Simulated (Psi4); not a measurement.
# N2H (dinitrogen monohydride): UM08-HX/6-31G(d) (Cartesian functions)

What is the electrostatic solvation energy at fixed shape (IEF-PCM, tetrahydrofuran) of N2H (dinitrogen monohydride) at UM08-HX/6-31G* (Cartesian functions)? 

Program for the calculation: Psi4 1.11.

3 further runs of the same task are left out: 1 for a known fault of the program, 1 that didn't finish, 1 set aside as unsound or not needed.

### 1 The system as given

N2H has 3 atoms, charge 0, and is taken as a doublet. SMILES: `[N]=N`. Geometry: relaxed at GFN2-xTB.

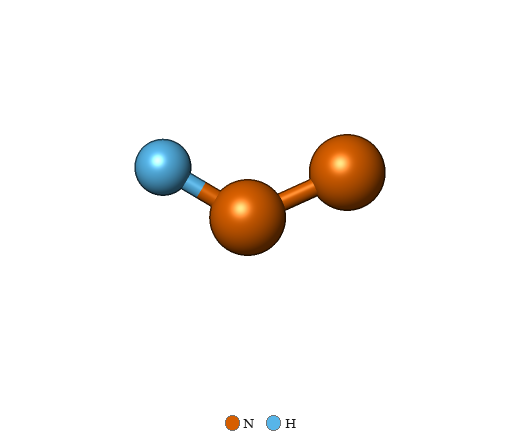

The structure, seen from a chosen angle (nitrogen orange, hydrogen blue).

### 2 A single-point energy at UM08-HX/6-31G(d) (Cartesian functions)

hn2.xyz

```xyz
3
HN2
N      0.715210    -0.640440     0.325220
N     -0.243160    -0.185380    -0.152740
H     -0.472040     0.825820    -0.172480
```

run.py

```python
import numpy as np
from ase.calculators.psi4 import Psi4
from ase.io import read

mol = read('hn2.xyz')
calc = Psi4(atoms=mol, method='m08-hx', basis='6-31G*', memory='1600MB', num_threads=1, charge=0, multiplicity=2, label='calc', reference='uks')
calc.psi4.set_options({'scf_type': 'pk'})
mol.calc = calc

print(f'energy: {mol.get_potential_energy():.6f} eV')
```

Run with:

```console
$ python run.py
```

calc.dat:

```text
[...]
  Running in c1 symmetry.
[...]
  Nuclear repulsion =   27.754370072613355
[...]
  Multiplicity = 2
[...]
  Nalpha       = 8
  Nbeta        = 7
[...]
    Number of basis functions: 32
[...]
   @UKS iter   1:  -109.94112020284105   -4.46642e-01   8.08120e-03 ADIIS/DIIS
[...]
   @UKS iter  10:  -109.97729530674232   -5.07961e-09   3.05483e-07 DIIS
[...]
   @S^2 Observed:                7.550869914E-01
[...]
    Orbital Energies [Eh]
    ---------------------
    Alpha Occupied:
       1A    -14.836756     2A    -14.827092     3A     -1.195962
       4A     -0.780364     5A     -0.566593     6A     -0.504697
       7A     -0.500970     8A     -0.264007
    Alpha Virtual:
       9A      0.010934    10A      0.122981    11A      0.435642
      12A      0.653728    13A      0.691440    14A      0.694913
      15A      0.741563    16A      0.804106    17A      0.819236
      18A      0.868537    19A      0.966382    20A      1.249085
      21A      1.525878    22A      1.537503    23A      1.587904
      24A      1.759290    25A      1.965372    26A      2.156676
[...]
  @UKS Final Energy:  -109.97729530674232
   => Energetics <=
    Nuclear Repulsion Energy =             27.7543700726133551
    One-Electron Energy =                -203.3134221832684716
    Two-Electron Energy =                  72.5718304482413146
    DFT Exchange-Correlation Energy =      -6.9900736443285316
    Empirical Dispersion Energy =           0.0000000000000000
    VV10 Nonlocal Energy =                  0.0000000000000000
    Total Energy =                       -109.9772953067423202
[...]
 Multipole Moments:
 ------------------------------------------------------------------------------------
     Multipole            Electronic (a.u.)      Nuclear  (a.u.)        Total (a.u.)
 ------------------------------------------------------------------------------------
 L = 1.  Multiply by 2.5417464519 to convert [e a0] to [Debye]
 Dipole X            :          0.3077639           -0.6408749           -0.3331110
 Dipole Y            :         -0.3639662            1.1211838            0.7572176
 Dipole Z            :          0.1307025           -0.2341694           -0.1034669
 Magnitude           :                                                    0.8336947
[...]
```

Standard output:

```text
energy: -2992.634637 eV
```

Run time: 2.6 s. Hardware: 1 thread of AMD EPYC 9R45 (Zen 5), shared host; peak memory 0.36 GiB.

### 3 A single-point energy at UM08-HX/6-31G(d) (Cartesian functions, IEF-PCM tetrahydrofuran)

hn2.in

```
memory 1.6 GB

molecule {
  0 2
  N      0.715210    -0.640440     0.325220
  N     -0.243160    -0.185380    -0.152740
  H     -0.472040     0.825820    -0.172480
  units angstrom
  symmetry c1
}

set {
  reference uks
  scf_type  pk
  pcm       true
}

pcm = {
  Units = Angstrom
  Medium {
    SolverType = IEFPCM
    Solvent = THF
  }
  Cavity {
    Type = GePol
    RadiiSet = UFF
    Scaling = False
    Area = 0.4
    Mode = Implicit
  }
}

energy('m08-hx/6-31G*')
print_variables()
```

Run with:

```console
$ psi4 -n 1 hn2.in hn2.out
```

hn2.out:

```text
[...]
  Running in c1 symmetry.
[...]
  Nuclear repulsion =   27.754370072613359
[...]
  Multiplicity = 2
[...]
  Nalpha       = 8
  Nbeta        = 7
[...]
    Number of basis functions: 32
[...]
   @UKS iter   1:  -109.95077780567523   -4.56250e-01   7.73344e-03 ADIIS/DIIS
[...]
   @UKS iter   9:  -109.98241006331901   -4.90001e-08   9.73846e-07 DIIS
[...]
   @S^2 Observed:                7.547388941E-01
[...]
    Orbital Energies [Eh]
    ---------------------
    Alpha Occupied:
       1A    -14.833860     2A    -14.825180     3A     -1.193203
       4A     -0.773454     5A     -0.566812     6A     -0.506484
       7A     -0.499339     8A     -0.262969
    Alpha Virtual:
       9A      0.011439    10A      0.143180    11A      0.434274
      12A      0.653402    13A      0.688553    14A      0.697204
      15A      0.740957    16A      0.801598    17A      0.818756
      18A      0.871552    19A      0.973871    20A      1.250078
      21A      1.527332    22A      1.538014    23A      1.589187
      24A      1.759471    25A      1.966115    26A      2.158336
[...]
  @UKS Final Energy:  -109.98241006331901
   => Energetics <=
    Nuclear Repulsion Energy =             27.7543700726133586
    One-Electron Energy =                -203.3526602326718944
    Two-Electron Energy =                  72.6127251041900905
    DFT Exchange-Correlation Energy =      -6.9908963590005850
    Empirical Dispersion Energy =           0.0000000000000000
    VV10 Nonlocal Energy =                  0.0000000000000000
    PCM Polarization Energy =              -0.0059486484499803
    Total Energy =                       -109.9824100633190085
[...]
 Multipole Moments:
 ------------------------------------------------------------------------------------
     Multipole            Electronic (a.u.)      Nuclear  (a.u.)        Total (a.u.)
 ------------------------------------------------------------------------------------
 L = 1.  Multiply by 2.5417464519 to convert [e a0] to [Debye]
 Dipole X            :          0.2384020           -0.6745231           -0.4361211
 Dipole Y            :         -0.2290797            1.1258897            0.8968100
 Dipole Z            :          0.0000000           -0.0000000            0.0000000
 Magnitude           :                                                    0.9972311
[...]
```

Run time: 2.5 s. Hardware: 1 thread of AMD EPYC 9R45 (Zen 5), shared host; peak memory 0.36 GiB.

### 4 What came out

At UM08-HX/6-31G* (Cartesian functions):

```
                                                    quantity          value
                                     gas phase: total energy  -109.97730 Eh
                                    gas phase: dipole moment         2.12 D
               gas phase: HOMO energy (highest over α and β)       -7.18 eV
                gas phase: LUMO energy (lowest over α and β)       -0.34 eV
                                             gas phase: ⟨S²⟩          0.755
                      IEF-PCM, tetrahydrofuran: total energy  -109.98241 Eh
                     IEF-PCM, tetrahydrofuran: dipole moment         2.53 D
IEF-PCM, tetrahydrofuran: HOMO energy (highest over α and β)       -7.16 eV
 IEF-PCM, tetrahydrofuran: LUMO energy (lowest over α and β)       -0.26 eV
        IEF-PCM, tetrahydrofuran: solvent term in the energy   -15.6 kJ/mol
                              IEF-PCM, tetrahydrofuran: ⟨S²⟩          0.755
            energy change from gas to solvent at fixed shape      -0.139 eV
```

The solvent model (IEF-PCM, tetrahydrofuran) lowers the energy by 0.14 eV (−13.4 kJ/mol) at the same shape. It holds the electrostatic part alone, without cavity or dispersion terms.
